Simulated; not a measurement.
# Run report: GePdF$_{2}$, geometry relaxation (part 1 of 2)

The run: geometry relaxation of GePdF$_{2}$ (P1, 8 atoms in the cell). Method and program: DFT PBE, scalar-relativistic, plane waves, PAW.

The structure was made by a generator, so it may or may not be a known phase. The run did not end well. Figures and captions count atoms from 1; the log counts them from 0 in places.

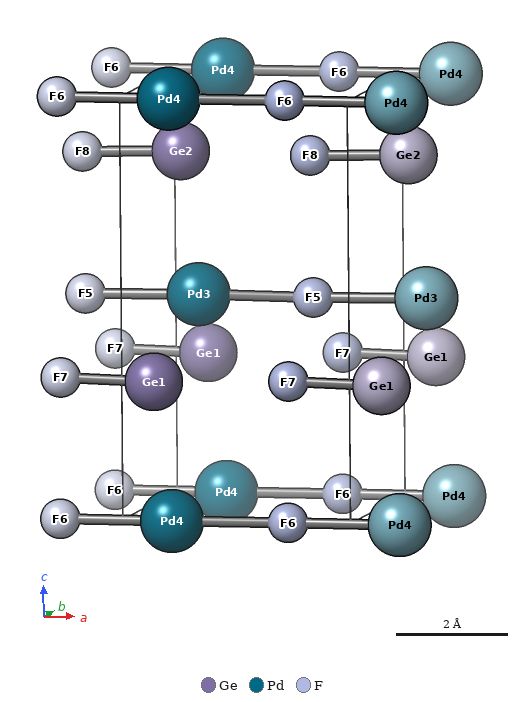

Figure 1. The input geometry (ball-and-stick view of the cell of the calculation, seen slightly off an axis; neighbours outside the cell are drawn fainter; atoms are numbered from 1 in the order of the input). An atom can appear more than once, as a periodic image. Near neighbours in the periodic cell (some may lie outside the picture): Ge has 1 F at 1.72 to 1.81 Å; Pd has 2 F at 2.07 to 2.12 Å; F has 2 Pd at 2.07 to 2.12 Å; F has 1 Ge at 1.72 to 1.81 Å.

## The input
```yaml
crystal:
  lattice:
    - [0.046092043, 0.0107892248, 4.1929922416]
    - [4.5267404899, -0.0822771002, 0.0495276745]
    - [-0.1425081178, 7.7170421576, 0.0200804226]
  atoms:
    - { symbol: Ge, position: [0.1404910741, 1.0002518736, 0.3274760976] }
    - { symbol: Ge, position: [0.1487478259, 0.4911903889, 0.8404930377] }
    - { symbol: Pd, position: [0.222465134, 0.491895982, 0.5019867183] }
    - { symbol: Pd, position: [0.2174048798, -0.0073445289, 0.9991194933] }
    - { symbol: F, position: [0.7195638619, 0.5172385587, 0.4971874557] }
    - { symbol: F, position: [0.7232284009, 1.0093609138, -0.0015141952] }
    - { symbol: F, position: [0.730452689, 1.0058842992, 0.3333739316] }
    - { symbol: F, position: [0.7173462345, 0.4915225127, 0.8352107943] }
basis:
  ecutwfc: 420
kpoints:
  mp_grid: { grid: [6, 6, 4] }
hamiltonian:
  xc: pbe
scf:
  occupations: { method: gaussian, width: 0.2 }
  lower_state_search: "off"
output:
  forces: true
  stress: true
  eigenvalues: true
relax:
  adjacent_minimum: "off"
  f_tol: 0.025
  max_steps: 60
  cell: { stress_tol: 0.25 }
```

Command:
```bash
dft run input.yaml --threads 1 --pin off --max-ram 2560MiB --backend cpu --events-out ev --progress --plain --runs-dir out
```

## What the program printed
```
Engine: dft, aarch64-unknown-linux-gnu
Pseudopotentials: kind: paw
Pseudopotential: Ge, paw, valence charge 14, recommended cutoff 420 eV (normal), Ge.paw
Pseudopotential: Pd, paw, valence charge 18, recommended cutoff 420 eV (normal), Pd.paw
Pseudopotential: F, paw, valence charge 7, recommended cutoff 420 eV (normal), F.paw
Functional definition: PBE
  parameter kappa = 0.804
  parameter beta = 0.06672455060314922
  exchange = pbe_x(kappa = kappa, mu = beta*pi^2/3)
  correlation = pbe_c(beta = beta)
Crystal: 8 atoms, lattice volume = 146.406 Å³
Basis set: ecut = 420 eV, 2853 PW (Γ), exchange–correlation on 60×64×108 points (8 copies of the dense FFT grid, shifted against one another)
Bands: 56, of which v1, the nominal top of the filled ones, is band 46 counted from 1 (45 counted from 0)
Symmetry: 1 space group operations
Space group: P1 (ITA 1), of the structure as read, at distance tolerance 5.3e-5 Å
k-points: 76 of 144 (time reversal used)
Non-local potential: Ge, projectors of the file, l = 0: 2, l = 1: 2, l = 2: 3, l = 3: 1
Non-local potential: Pd, projectors of the file, l = 0: 2, l = 1: 2, l = 2: 2, l = 3: 1
Non-local potential: F, projectors of the file, l = 0: 2, l = 1: 2, l = 2: 1
PAW form: soft (Blöchl's): semilocal exchange-correlation on the pseudo side does not see the compensation charge
PAW one-centre angular grid: Ge, 590 points (default); XC on 64 Gauss nodes
PAW one-centre angular grid: Pd, 590 points (default); XC on 64 Gauss nodes
PAW one-centre angular grid: F, 110 points (default); XC on 64 Gauss nodes
Initial density: superposition of atomic densities (neutral atoms: chi_scale 0, normalization atom), corrected by the library's trained network
Initial wavefunctions: pseudopotential atomic-orbital guess
Functional: x = pbe(κ = 0.804, μ = 0.2195149727645171), c = pbe(β = 0.06672455060314922)
SCF iter   1: F=—  HF=-25766.930507 eV  |F-HF|=—  |Δ(HF+E_count)|=         —  Δρ=1.42e-2  dr2=3.46e-1  ethr=1.77e-3  ⟨swp⟩=5.7  Hψ=15860  notcnv=0  defer=10
preconditioner: auto → LDOS  [metal: Δε(μ)=0.013 eV  Ē_g=16.153 eV  σ=0.200 eV  W_gap=0.04  n_scr=38 (ndim 8)  ℏωp=26.8 eV  f_vac=0.208  D(μ)=1.73/eV (n_scr^D=4)  β→1.0]
SCF iter   2: F=—  HF=-25766.925898 eV  |F-HF|=—  |Δ(HF+E_count)|=   4.61e-3  Δρ=1.50e-2  dr2=3.28e-1  ethr=3.76e-4  ⟨swp⟩=2.0  Hψ=6966  notcnv=0  defer=293
SCF iter   3: F=—  HF=-25766.874386 eV  |F-HF|=—  |Δ(HF+E_count)|=   5.15e-2  Δρ=1.09e-3  dr2=1.26e-3  ethr=3.56e-4  ⟨swp⟩=2.0  Hψ=5366  notcnv=0  defer=293
SCF iter   4: F=—  HF=-25766.874983 eV  |F-HF|=—  |Δ(HF+E_count)|=   5.97e-4  Δρ=6.05e-4  dr2=3.39e-4  ethr=1.37e-6  ⟨swp⟩=2.0  Hψ=8201  notcnv=0  defer=14
SCF iter   5: F=—  HF=-25766.874981 eV  |F-HF|=—  |Δ(HF+E_count)|=   1.92e-6  Δρ=1.08e-4  dr2=9.83e-6  ethr=3.69e-7  ⟨swp⟩=2.0  Hψ=5938  notcnv=0  defer=14
SCF iter   6: F=—  HF=-25766.875285 eV  |F-HF|=—  |Δ(HF+E_count)|=   3.04e-4  Δρ=3.62e-5  dr2=1.66e-6  ethr=1.07e-8  ⟨swp⟩=2.0  Hψ=7436  notcnv=0  defer=14
SCF iter   7: F=—  HF=-25766.875285 eV  |F-HF|=—  |Δ(HF+E_count)|=   7.18e-7  Δρ=1.09e-5  dr2=1.19e-7  ethr=1.80e-9  ⟨swp⟩=2.0  Hψ=5804  notcnv=0  defer=14
SCF iter   8: F=-25766.875286 eV  HF=-25766.875286 eV  |F-HF|=1.06e-8  |Δ(HF+E_count)|=   1.12e-7  Δρ=2.92e-6  dr2=9.12e-9  ethr=1.09e-10  ⟨swp⟩=9.3  Hψ=16837  notcnv=0
SCF 1 converged in 8 iterations: F = -25766.875286 eV  dr2 = 9.12e-9
  greatest PAW one-centre occupation: 0.999 electrons in one spin orbital (limit 2), on the Pd atom at site 2 (counted from 0), in its partial waves of l = 0
relax step   1: F+E_penalty+E_count = -25766.87528553 eV  Δ(F+E_penalty+E_count) = +0.000e0 eV  max|allowed force component| = 1.658e0 eV/Å  Δτ_max = 0.0000 Å  P = +0.952 GPa  Ω = 146.406 Å³  (8 SCF iters, dr2 threshold 1.00e-7 eV, accepted)
Crystal: 8 atoms, lattice volume = 145.095 Å³
Basis set: ecut = 420 eV, 2829 PW (Γ), exchange–correlation on 60×64×108 points (8 copies of the dense FFT grid, shifted against one another)
Initial density: handed on by an earlier stage of this run
Initial wavefunctions: those handed on with the density
iter 1 solved again at ethr=4.99e-5 eV; its pass at ethr=3.10e-3 eV (dr2=4.59e-2 eV) is discarded
SCF iter   1: F=—  HF=-25766.953654 eV  |F-HF|=—  |Δ(HF+E_count)|=         —  Δρ=8.81e-3  dr2=4.57e-2  ethr=4.99e-5  ⟨swp⟩=1.0  Hψ=18040  notcnv=0
preconditioner: auto → LDOS  [metal: Δε(μ)=0.011 eV  Ē_g=16.145 eV  σ=0.200 eV  W_gap=0.03  n_scr=38 (ndim 8)  ℏωp=26.9 eV  f_vac=0.209  D(μ)=1.81/eV (n_scr^D=6)  β→1.0]
SCF iter   2: F=—  HF=-25766.951764 eV  |F-HF|=—  |Δ(HF+E_count)|=   1.89e-3  Δρ=4.22e-3  dr2=2.72e-2  ethr=4.97e-5  ⟨swp⟩=2.0  Hψ=7749  notcnv=0
SCF iter   3: F=—  HF=-25766.943542 eV  |F-HF|=—  |Δ(HF+E_count)|=   8.22e-3  Δρ=9.36e-4  dr2=1.11e-3  ethr=2.96e-5  ⟨swp⟩=2.0  Hψ=7004  notcnv=0
SCF iter   4: F=—  HF=-25766.943348 eV  |F-HF|=—  |Δ(HF+E_count)|=   1.94e-4  Δρ=2.44e-4  dr2=5.98e-5  ethr=1.20e-6  ⟨swp⟩=2.0  Hψ=7448  notcnv=0
SCF iter   5: F=—  HF=-25766.943594 eV  |F-HF|=—  |Δ(HF+E_count)|=   2.46e-4  Δρ=6.45e-5  dr2=4.74e-6  ethr=6.50e-8  ⟨swp⟩=2.0  Hψ=7457  notcnv=0
SCF iter   6: F=-25766.943595 eV  HF=-25766.943595 eV  |F-HF|=7.40e-8  |Δ(HF+E_count)|=   7.73e-7  Δρ=1.65e-5  dr2=3.34e-7  ethr=8.70e-10  ⟨swp⟩=6.3  Hψ=16539  notcnv=0
SCF 2 converged in 6 iterations: F = -25766.943595 eV  dr2 = 3.34e-7
  greatest PAW one-centre occupation: 0.999 electrons in one spin orbital (limit 2), on the Pd atom at site 3 (counted from 0), in its partial waves of l = 0
relax step   2: F+E_penalty+E_count = -25766.94359480 eV  Δ(F+E_penalty+E_count) = -6.831e-2 eV  max|allowed force component| = 1.034e0 eV/Å  Δτ_max = 0.0515 Å  P = +0.604 GPa  Ω = 145.095 Å³  energy of the carried Pulay correction = +2.921e-3 eV  (6 SCF iters, dr2 threshold 8.00e-7 eV, accepted)
Crystal: 8 atoms, lattice volume = 143.889 Å³
Basis set: ecut = 420 eV, 2799 PW (Γ), exchange–correlation on 60×64×108 points (8 copies of the dense FFT grid, shifted against one another)
iter 1 solved again at ethr=7.07e-5 eV; its pass at ethr=3.10e-3 eV (dr2=6.50e-2 eV) is discarded
SCF iter   1: F=—  HF=-25767.014921 eV  |F-HF|=—  |Δ(HF+E_count)|=         —  Δρ=1.19e-2  dr2=6.51e-2  ethr=7.07e-5  ⟨swp⟩=1.0  Hψ=20591  notcnv=0
preconditioner: auto → LDOS  [metal: Δε(μ)=0.124 eV  Ē_g=16.157 eV  σ=0.200 eV  W_gap=0.34  n_scr=38 (ndim 8)  ℏωp=27.0 eV  f_vac=0.206  D(μ)=1.55/eV (n_scr^D=2)  β→1.0]
SCF iter   2: F=—  HF=-25767.007852 eV  |F-HF|=—  |Δ(HF+E_count)|=   7.07e-3  Δρ=4.62e-3  dr2=2.17e-2  ethr=7.07e-5  ⟨swp⟩=2.0  Hψ=7711  notcnv=0
SCF iter   3: F=—  HF=-25767.000196 eV  |F-HF|=—  |Δ(HF+E_count)|=   7.66e-3  Δρ=1.03e-3  dr2=1.14e-3  ethr=2.36e-5  ⟨swp⟩=2.2  Hψ=6375  notcnv=0
SCF iter   4: F=—  HF=-25767.000018 eV  |F-HF|=—  |Δ(HF+E_count)|=   1.79e-4  Δρ=3.33e-4  dr2=1.26e-4  ethr=1.23e-6  ⟨swp⟩=2.0  Hψ=6239  notcnv=0
SCF iter   5: F=—  HF=-25767.000491 eV  |F-HF|=—  |Δ(HF+E_count)|=   4.74e-4  Δρ=8.77e-5  dr2=6.75e-6  ethr=1.37e-7  ⟨swp⟩=2.0  Hψ=5877  notcnv=0
SCF iter   6: F=-25767.000492 eV  HF=-25767.000491 eV  |F-HF|=2.42e-7  |Δ(HF+E_count)|=   7.20e-8  Δρ=1.76e-5  dr2=2.62e-7  ethr=8.70e-10  ⟨swp⟩=6.9  Hψ=18525  notcnv=0
SCF 3 converged in 6 iterations: F = -25767.000492 eV  dr2 = 2.62e-7
relax step   3: F+E_penalty+E_count = -25767.00049160 eV  Δ(F+E_penalty+E_count) = -5.690e-2 eV  max|allowed force component| = 3.667e-1 eV/Å  Δτ_max = 0.0618 Å  P = +0.353 GPa  Ω = 143.889 Å³  energy of the carried Pulay correction = +5.631e-3 eV  (6 SCF iters, dr2 threshold 8.00e-7 eV, accepted)
Crystal: 8 atoms, lattice volume = 141.601 Å³
Basis set: ecut = 420 eV, 2773 PW (Γ), exchange–correlation on 60×64×108 points (8 copies of the dense FFT grid, shifted against one another)
iter 1 solved again at ethr=2.43e-4 eV; its pass at ethr=3.10e-3 eV (dr2=2.24e-1 eV) is discarded
SCF iter   1: F=—  HF=-25767.100571 eV  |F-HF|=—  |Δ(HF+E_count)|=         —  Δρ=2.23e-2  dr2=2.24e-1  ethr=2.43e-4  ⟨swp⟩=1.2  Hψ=22038  notcnv=0
preconditioner: auto → LDOS  [metal: Δε(μ)=0.057 eV  Ē_g=16.171 eV  σ=0.200 eV  W_gap=0.16  n_scr=42 (ndim 8)  ℏωp=27.2 eV  f_vac=0.193  D(μ)=1.29/eV (n_scr^D=2)  β→1.0]
SCF iter   2: F=—  HF=-25767.085967 eV  |F-HF|=—  |Δ(HF+E_count)|=   1.46e-2  Δρ=1.05e-2  dr2=1.18e-1  ethr=2.43e-4  ⟨swp⟩=2.0  Hψ=7865  notcnv=0
SCF iter   3: F=—  HF=-25767.051023 eV  |F-HF|=—  |Δ(HF+E_count)|=   3.49e-2  Δρ=2.64e-3  dr2=7.47e-3  ethr=1.28e-4  ⟨swp⟩=2.0  Hψ=6590  notcnv=0  defer=2
SCF iter   4: F=—  HF=-25767.049800 eV  |F-HF|=—  |Δ(HF+E_count)|=   1.22e-3  Δρ=6.85e-4  dr2=4.96e-4  ethr=8.12e-6  ⟨swp⟩=2.0  Hψ=6477  notcnv=0  defer=2
SCF iter   5: F=—  HF=-25767.050533 eV  |F-HF|=—  |Δ(HF+E_count)|=   7.34e-4  Δρ=2.36e-4  dr2=5.60e-5  ethr=5.40e-7  ⟨swp⟩=2.3  Hψ=6361  notcnv=0  defer=2
SCF iter   6: F=—  HF=-25767.050530 eV  |F-HF|=—  |Δ(HF+E_count)|=   3.96e-6  Δρ=4.39e-5  dr2=1.63e-6  ethr=6.09e-8  ⟨swp⟩=2.0  Hψ=5614  notcnv=0  defer=2
SCF iter   7: F=-25767.050531 eV  HF=-25767.050531 eV  |F-HF|=1.38e-7  |Δ(HF+E_count)|=   1.25e-6  Δρ=1.28e-5  dr2=1.77e-7  ethr=8.70e-10  ⟨swp⟩=8.4  Hψ=18793  notcnv=0
SCF 4 converged in 7 iterations: F = -25767.050531 eV  dr2 = 1.77e-7
relax step   4: F+E_penalty+E_count = -25767.05053089 eV  Δ(F+E_penalty+E_count) = -5.004e-2 eV  max|allowed force component| = 9.035e-2 eV/Å  Δτ_max = 0.1271 Å  P = -0.523 GPa  Ω = 141.601 Å³  energy of the carried Pulay correction = +1.083e-2 eV  (7 SCF iters, dr2 threshold 8.00e-7 eV, accepted)
Crystal: 8 atoms, lattice volume = 136.832 Å³
Basis set: ecut = 420 eV, 2649 PW (Γ), exchange–correlation on 60×64×108 points (8 copies of the dense FFT grid, shifted against one another)
iter 1 solved again at ethr=2.70e-4 eV; its pass at ethr=3.10e-3 eV (dr2=2.48e-1 eV) is discarded
SCF iter   1: F=—  HF=-25767.169330 eV  |F-HF|=—  |Δ(HF+E_count)|=         —  Δρ=2.23e-2  dr2=2.48e-1  ethr=2.70e-4  ⟨swp⟩=1.2  Hψ=22230  notcnv=0
preconditioner: auto → LDOS  [metal: Δε(μ)=0.033 eV  Ē_g=16.261 eV  σ=0.200 eV  W_gap=0.09  n_scr=44 (ndim 8)  ℏωp=27.7 eV  f_vac=0.168  D(μ)=1.34/eV (n_scr^D=2)  β→1.0]
SCF iter   2: F=—  HF=-25767.153331 eV  |F-HF|=—  |Δ(HF+E_count)|=   1.60e-2  Δρ=1.33e-2  dr2=1.64e-1  ethr=2.70e-4  ⟨swp⟩=2.1  Hψ=7972  notcnv=0  defer=1
```

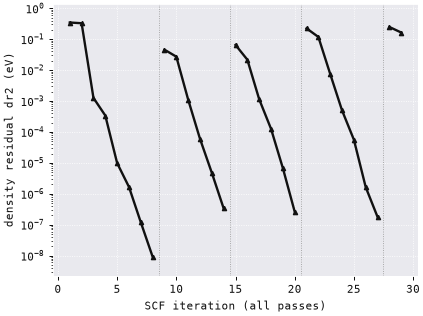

Figure 2. Convergence of the self-consistent field: density residual dr2 against the SCF iteration. Dotted lines part the SCF passes that the log prints in full.

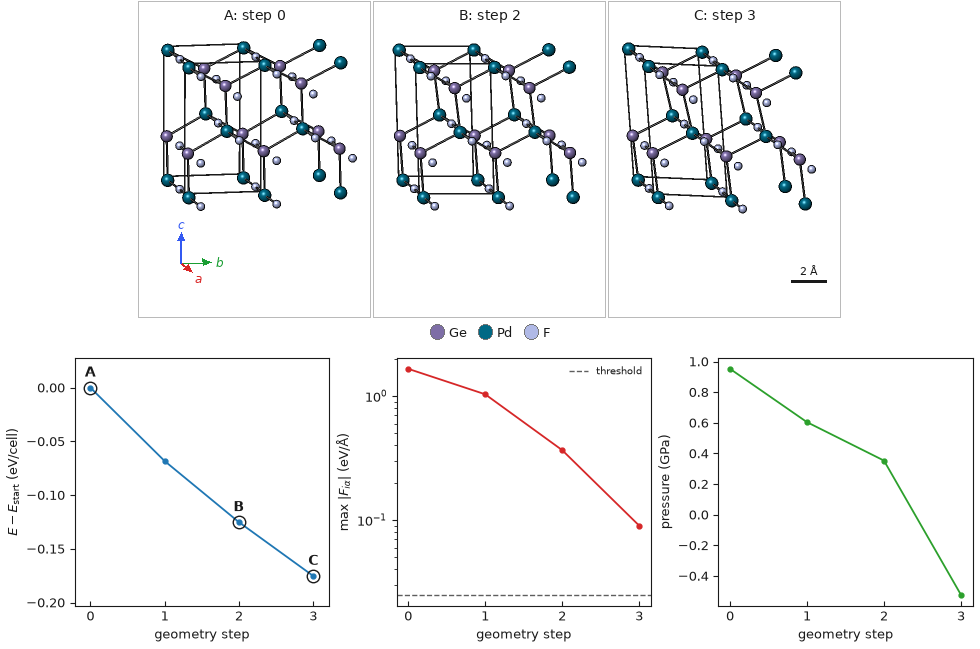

Figure 3. Frames of the relaxation (ball-and-stick view of the cell of the calculation, repeated 2 × 2 × 1, seen slightly off an axis) above the curves, on which the letters mark them (the first geometry is step 0 here and step 1 in the log).

The PBE cell relaxation behind this (8 atoms in its input) was stopped at its time limit after 9.1 min of wall time on one thread of Arm Neoverse N1, with a peak memory of 0.7 GiB. The host was shared, and the program was a development build.
